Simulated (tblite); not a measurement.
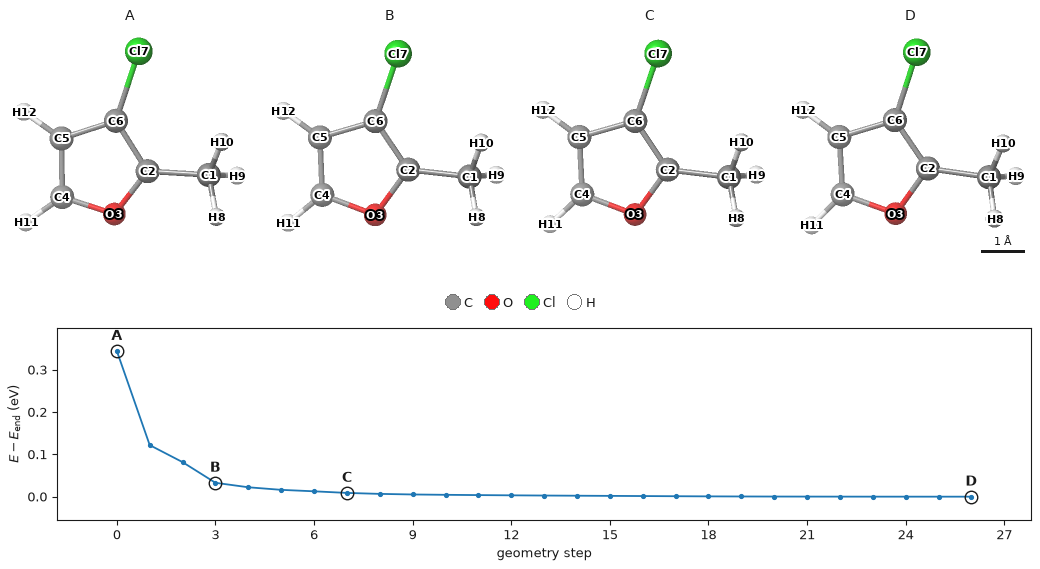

Frames of a relaxation of C$_{5}$H$_{5}$ClO, marked on the history of the run. The picture is a ball-and-stick view, seen at a tilt.

These are results of tblite, GFN2-xTB geometry optimisation, gas phase, not measurements. 

Q: What happens along the run?

A: The largest move after the best rigid fit is that of H11, 0.15 Å. By element the largest moves are H 0.15 Å, C 0.07 Å, Cl 0.05 Å, O 0.04 Å. Near-neighbour distances that change, for instance: C6–Cl7 1.753 → 1.712 Å, O3–C4 1.306 → 1.345 Å, C1–H8 1.117 → 1.087 Å, C2–O3 1.321 → 1.349 Å. Among the angles between lasting bonds that change: O3–C4–H11 128.5° → 117.2°, C5–C4–H11 124.9° → 131.9°, C1–C2–C6 124.7° → 131.5°. After 26 geometry steps the energy has fallen by 0.344 eV. From step 0 to 3: Cl and H atoms move most (0.06 Å), energy −0.311 eV. From step 3 to 7: H11 moves most (0.06 Å), energy −0.024 eV. From step 7 to 26: H10 moves most (0.05 Å), energy −0.009 eV.
